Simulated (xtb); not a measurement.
# Run report: C₄H₁₀PSi, geometry relaxation (part 1 of 5)

- system: C₄H₁₀PSi, multiplicity 2
- method: GFN2-xTB (xtb 6.7.1)

The geometry comes from this level: GFN2-xTB.

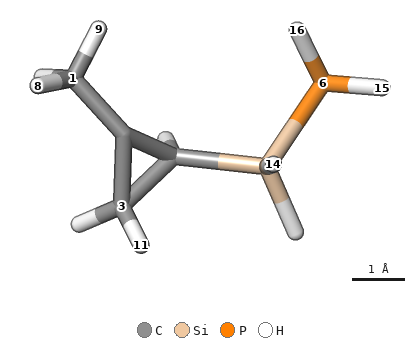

Figure 1. The input geometry (stick view, seen on its broad side; atoms are numbered from 1 in the order of the input). Bond lengths as drawn: C–C 1.46 to 1.53 Å, C–H 1.08 to 1.10 Å, C–Si 1.89 Å, H–P 1.38 Å, H–Si 1.47 Å and P–Si 2.24 Å.

## Summary

```tsv
quantity	value
outcome	converged
electrons treated	35
total energy	−17.790894 hartree
dispersion energy	−0.010907 hartree
basis functions	46
zero-point energy	0.117627 hartree
dipole moment	1.67 D
wavenumbers, lowest and highest	21 and 3042 cm⁻¹
hardware	1 thread of Intel Xeon (Granite Rapids), 96 GiB of memory available, shared host
wall time	0.71 s
peak memory	0.068 GiB
```

## Input file (mol.xyz)
```
16

C      0.619080    -2.286680    -0.499410
C      0.746440    -0.821110    -0.490800
C      0.992600     0.180910    -1.523700
C     -0.220870     0.272110    -0.600480
Si    -0.240520     1.627390     0.717040
P     -2.166270     1.353630     1.834560
H     -0.010690    -2.627950    -1.332440
H      1.596790    -2.756510    -0.609030
H      0.161180    -2.635120     0.426490
H      0.846230    -0.076730    -2.568880
H      1.774900     0.914430    -1.379460
H     -1.197340     0.041260    -1.025690
H     -0.286830     2.967930     0.116900
H      0.962670     1.524520     1.552180
H     -1.793560     2.134480     2.911210
H     -1.783830     0.187430     2.471530
```

## File xcontrol
```
$chrg 0
$spin 1
$end
```

Run as:
```bash
xtb mol.xyz --ohess vtight --gfn 2 -I xcontrol > xtb.out
```

## The program's output
```
* xtb version 6.7.1
   ID    Z sym.   atoms
    1    6 C      1-4
    2   14 Si     5
    3   15 P      6
    4    1 H      7-16

           -------------------------------------------------
          |                Calculation Setup                |
           -------------------------------------------------

          program call               : xtb mol.xyz --ohess vtight --gfn 2 -I xcontrol
          coordinate file            : mol.xyz
          omp threads                :                     1

           -------------------------------------------------
          |                 G F N 2 - x T B                 |
           -------------------------------------------------

      * Hamiltonian:
        H0-scaling (s, p, d)           1.850000    2.230000    2.230000
        zeta-weighting                 0.500000
      * Dispersion:
        s8                             2.700000
        a1                             0.520000
        a2                             5.000000
        s9                             5.000000
      * Repulsion:
        kExp                           1.500000    1.000000
        rExp                           1.000000
      * Coulomb:
        alpha                          2.000000
        third order                    shell-resolved
        anisotropic                    true
        a3                             3.000000
        a5                             4.000000
        cn-shift                       1.200000
        cn-exp                         4.000000
        max-rad                        5.000000

          ...................................................
          :                      SETUP                      :
          :.................................................:
          :  # basis functions                  46          :
          :  # atomic orbitals                  44          :
          :  # shells                           24          :
          :  # electrons                        35          :
          :  max. iterations                   250          :
          :  Hamiltonian                  GFN2-xTB          :
          :  restarted?                      false          :
          :  GBSA solvation                  false          :
          :  PC potential                    false          :
          :  electronic temp.          300.0000000     K    :
          :  accuracy                    1.0000000          :
          :  -> integral cutoff          0.2500000E+02      :
          :  -> integral neglect         0.1000000E-07      :
          :  -> SCF convergence          0.1000000E-05 Eh   :
          :  -> wf. convergence          0.1000000E-03 e    :
          :  Broyden damping             0.4000000          :
          :  net charge                          0          :
          :  unpaired electrons                  1          :
          ...................................................

 iter      E             dE          RMSdq      gap      omega  full diag
   1    -17.9162013 -0.179162E+02  0.554E+00    1.68       0.0  T
   2    -18.0152562 -0.990549E-01  0.213E+00    2.17       1.0  T
   3    -18.0204796 -0.522343E-02  0.199E+00    2.86       1.0  T
   4    -18.0256986 -0.521897E-02  0.828E-01    2.69       1.0  T
   5    -18.0253445  0.354098E-03  0.541E-01    2.75       1.0  T
   6    -18.0258114 -0.466890E-03  0.170E-01    2.68       1.0  T
   7    -18.0258495 -0.380941E-04  0.665E-02    2.69       1.0  T
   8    -18.0258541 -0.468674E-05  0.256E-02    2.67       1.0  T
   9    -18.0258541  0.672311E-07  0.139E-02    2.68       1.8  T
  10    -18.0258545 -0.438033E-06  0.761E-03    2.68       3.3  T
  11    -18.0258547 -0.185587E-06  0.363E-03    2.68       6.9  T
  12    -18.0258547 -0.931319E-08  0.123E-03    2.68      20.4  T
  13    -18.0258547  0.823245E-09  0.638E-04    2.68      39.2  T
  14    -18.0258547 -0.121888E-08  0.218E-04    2.68     114.6  T

   *** convergence criteria satisfied after 14 iterations ***

         #    Occupation            Energy/Eh            Energy/eV
      -------------------------------------------------------------
         1        2.0000           -0.7398994             -20.1337
       ...           ...                  ...                  ...
        12        2.0000           -0.4458237             -12.1315
        13        2.0000           -0.4341640             -11.8142
        14        2.0000           -0.4231716             -11.5151
        15        2.0000           -0.4179899             -11.3741
        16        2.0000           -0.4012615             -10.9189
        17        2.0000           -0.3782377             -10.2924
        18        1.0000           -0.3032817              -8.2527 (HOMO)
        19                         -0.2048593              -5.5745 (LUMO)
        20                         -0.2012441              -5.4761
        21                         -0.1813890              -4.9358
        22                         -0.1708842              -4.6500
        23                         -0.1336893              -3.6379
       ...                                ...                  ...
        44                          0.9896708              26.9303
      -------------------------------------------------------------
                  HL-Gap            0.0984225 Eh            2.6782 eV
             Fermi-level           -0.2974151 Eh           -8.0931 eV

 SCC (total)                   0 d,  0 h,  0 min,  0.008 sec
 SCC setup                      ...        0 min,  0.000 sec (  0.835%)
 Dispersion                     ...        0 min,  0.000 sec (  0.651%)
 classical contributions        ...        0 min,  0.000 sec (  0.217%)
 integral evaluation            ...        0 min,  0.001 sec ( 13.977%)
 iterations                     ...        0 min,  0.004 sec ( 52.001%)
 molecular gradient             ...        0 min,  0.003 sec ( 31.171%)
 printout                       ...        0 min,  0.000 sec (  1.070%)

         :::::::::::::::::::::::::::::::::::::::::::::::::::::
         ::                     SUMMARY                     ::
         :::::::::::::::::::::::::::::::::::::::::::::::::::::
         :: total energy             -17.790861520410 Eh    ::
         :: gradient norm              0.000656056240 Eh/a0 ::
         :: HOMO-LUMO gap              2.678211325023 eV    ::
         ::.................................................::
         :: SCC energy               -18.025815774866 Eh    ::
         :: -> isotropic ES            0.017113571897 Eh    ::
         :: -> anisotropic ES          0.002567253639 Eh    ::
         :: -> anisotropic XC          0.007223908719 Eh    ::
         :: -> dispersion             -0.010963800328 Eh    ::
         :: repulsion energy           0.234954254456 Eh    ::
         :: add. restraining           0.000000000000 Eh    ::
         :: total charge              -0.000000000000 e     ::
         :::::::::::::::::::::::::::::::::::::::::::::::::::::

      -----------------------------------------------------------
     |                   =====================                   |
     |                        A N C O P T                        |
     |                   =====================                   |
     |               Approximate Normal Coordinate               |
     |                Rational Function Optimizer                |
      -----------------------------------------------------------
      -----------------------------------------------------------
     |                   =====================                   |
     |                        A N C O P T                        |
     |                   =====================                   |
     |               Approximate Normal Coordinate               |
     |                Rational Function Optimizer                |
      -----------------------------------------------------------

          ...................................................
          :                      SETUP                      :
          :.................................................:
          :   optimization level         verytight          :
          :   max. optcycles                   320          :
          :   ANC micro-cycles                  20          :
          :   degrees of freedom                42          :
          :.................................................:
          :   RF solver                   davidson          :
          :   write xtbopt.log                true          :
          :   linear?                        false          :
          :   energy convergence         0.1000000E-06 Eh   :
          :   grad. convergence          0.2000000E-03 Eh/α :
          :   maxmium RF displ.          1.0000000          :
          :   Hlow (freq-cutoff)         0.1000000E-01      :
          :   Hmax (freq-cutoff)         5.0000000          :
          :   S6 in model hess.         20.0000000          :
          ...................................................

generating ANC from exact Hessian ...
Using Lindh-Hessian (1995)
 Shifting diagonal of input Hessian by    9.8601814687880960E-003
 Lowest  eigenvalues of input Hessian
    0.000000    0.000000    0.000000    0.000000    0.000000    0.000000
    0.010000    0.010348    0.010939    0.012478    0.012725    0.013011
    0.015389    0.016092    0.018168    0.024499    0.029917    0.031779
 Highest eigenvalues
    1.111107    1.121882    1.207560    1.241592    1.300700    1.847896

........................................................................
.............................. CYCLE    1 ..............................
........................................................................

 iter      E             dE          RMSdq      gap      omega  full diag
   1    -18.0258547 -0.180259E+02  0.849E-05    2.68       0.0  T
   2    -18.0258547 -0.110241E-10  0.631E-05    2.68     396.2  T
   3    -18.0258547 -0.430944E-11  0.441E-05    2.68     567.0  T
     SCC iter.                  ...        0 min,  0.001 sec
     gradient                   ...        0 min,  0.002 sec
 * total energy  :   -17.7908615 Eh     change       -0.7509371E-10 Eh
   gradient norm :     0.0006528 Eh/α   predicted     0.0000000E+00 (-100.00%)
   displ. norm   :     0.0164998 α      lambda       -0.2301425E-05
   maximum displ.:     0.0108935 α      in ANC's #1, #2, #6, ...

........................................................................
.............................. CYCLE    2 ..............................
........................................................................

 iter      E             dE          RMSdq      gap      omega  full diag
   1    -18.0258320 -0.180258E+02  0.107E-02    2.68       0.0  T
   2    -18.0258320 -0.242361E-07  0.711E-03    2.68       3.5  T
   3    -18.0258320  0.771380E-08  0.264E-03    2.68       9.5  T
   4    -18.0258320 -0.144409E-07  0.124E-03    2.68      20.1  T
   5    -18.0258320 -0.468035E-10  0.751E-04    2.68      33.3  T
   6    -18.0258320 -0.559815E-09  0.285E-04    2.68      87.8  T
     SCC iter.                  ...        0 min,  0.002 sec
     gradient                   ...        0 min,  0.003 sec
 * total energy  :   -17.7908639 Eh     change       -0.2339660E-05 Eh
   gradient norm :     0.0002574 Eh/α   predicted    -0.1151903E-05 ( -50.77%)
   displ. norm   :     0.0298839 α      lambda       -0.2404039E-05
   maximum displ.:     0.0201781 α      in ANC's #1, #2, #4, ...

........................................................................
.............................. CYCLE    3 ..............................
........................................................................

 iter      E             dE          RMSdq      gap      omega  full diag
   1    -18.0257559 -0.180258E+02  0.748E-03    2.69       0.0  T
   2    -18.0257560 -0.197798E-07  0.421E-03    2.69       5.9  T
   3    -18.0257560 -0.816193E-09  0.117E-03    2.69      21.4  T
   4    -18.0257560 -0.608313E-09  0.353E-04    2.69      70.8  T
   5    -18.0257560 -0.180986E-09  0.201E-04    2.69     124.5  T
     SCC iter.                  ...        0 min,  0.002 sec
     gradient                   ...        0 min,  0.002 sec
 * total energy  :   -17.7908668 Eh     change       -0.2917480E-05 Eh
   gradient norm :     0.0005260 Eh/α   predicted    -0.1200526E-05 ( -58.85%)
   displ. norm   :     0.0585948 α      lambda       -0.3986936E-05
   maximum displ.:     0.0381972 α      in ANC's #1, #2, #6, ...

........................................................................
.............................. CYCLE    4 ..............................
........................................................................

 iter      E             dE          RMSdq      gap      omega  full diag
   1    -18.0256919 -0.180257E+02  0.165E-02    2.69       0.0  T
   2    -18.0256920 -0.413497E-07  0.108E-02    2.69       2.3  T
   3    -18.0256920 -0.100791E-07  0.308E-03    2.69       8.1  T
   4    -18.0256920 -0.619814E-09  0.132E-03    2.69      18.9  T
   5    -18.0256920 -0.346047E-08  0.956E-04    2.69      26.1  T
   6    -18.0256920 -0.161808E-08  0.278E-04    2.69      89.8  T
     SCC iter.                  ...        0 min,  0.002 sec
     gradient                   ...        0 min,  0.002 sec
 * total energy  :   -17.7908711 Eh     change       -0.4356116E-05 Eh
   gradient norm :     0.0006344 Eh/α   predicted    -0.1997043E-05 ( -54.16%)
   displ. norm   :     0.0664433 α      lambda       -0.3751738E-05
   maximum displ.:     0.0452279 α      in ANC's #1, #2, #4, ...

........................................................................
.............................. CYCLE    5 ..............................
........................................................................

 iter      E             dE          RMSdq      gap      omega  full diag
   1    -18.0256700 -0.180257E+02  0.245E-02    2.70       0.0  T
   2    -18.0256701 -0.120729E-06  0.148E-02    2.70       1.7  T
   3    -18.0256701  0.142539E-07  0.475E-03    2.70       5.3  T
   4    -18.0256701 -0.287968E-07  0.186E-03    2.70      13.4  T
   5    -18.0256701 -0.898584E-08  0.837E-04    2.70      29.9  T
   6    -18.0256701 -0.864791E-09  0.317E-04    2.70      78.9  T
     SCC iter.                  ...        0 min,  0.002 sec
     gradient                   ...        0 min,  0.003 sec
 * total energy  :   -17.7908740 Eh     change       -0.2819230E-05 Eh
   gradient norm :     0.0004437 Eh/α   predicted    -0.1877285E-05 ( -33.41%)
   displ. norm   :     0.0299061 α      lambda       -0.2055986E-05
   maximum displ.:     0.0224524 α      in ANC's #1, #2, #6, ...

........................................................................
.............................. CYCLE    6 ..............................
........................................................................

 iter      E             dE          RMSdq      gap      omega  full diag
   1    -18.0256409 -0.180256E+02  0.164E-02    2.70       0.0  T
   2    -18.0256409 -0.579903E-07  0.103E-02    2.70       2.4  T
   3    -18.0256409  0.173258E-08  0.311E-03    2.70       8.0  T
   4    -18.0256409 -0.365109E-08  0.192E-03    2.70      13.0  T
   5    -18.0256409 -0.962458E-08  0.711E-04    2.70      35.2  T
   6    -18.0256409  0.389839E-10  0.295E-04    2.70      84.6  T
     SCC iter.                  ...        0 min,  0.002 sec
     gradient                   ...        0 min,  0.002 sec
 * total energy  :   -17.7908754 Eh     change       -0.1470387E-05 Eh
   gradient norm :     0.0005266 Eh/α   predicted    -0.1029427E-05 ( -29.99%)
   displ. norm   :     0.0197950 α      lambda       -0.1791803E-05
   maximum displ.:     0.0151081 α      in ANC's #1, #2, #7, ...

........................................................................
.............................. CYCLE    7 ..............................
........................................................................
```
